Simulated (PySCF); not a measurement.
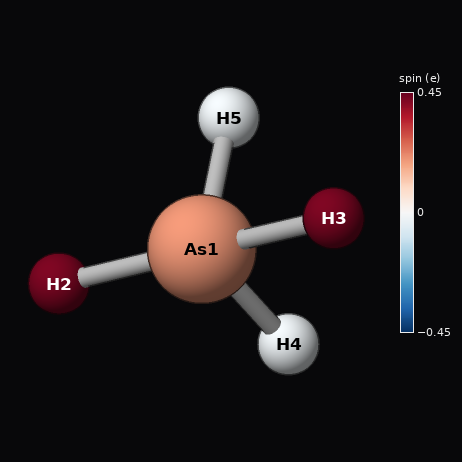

Atoms are coloured by their Mulliken spin populations. The species is neutral and a spin doublet. The computed structure is the end point of a PBE0/def2-TZVP optimisation. Properties computed with UKS-based PBE0, As def2-TZVP, H def2-TZVP; non-relativistic; density fitting (PySCF 2.14.0).

List the Mulliken spin populations.

```tsv
atom	value (e)
As1	0.20
H2	0.42
H3	0.42
H4	−0.02
H5	−0.02
```

Mulliken values depend strongly on the basis set.

The PySCF run behind this (5 atoms in its input) took 19 s of wall time on 4 threads (processor not recorded).
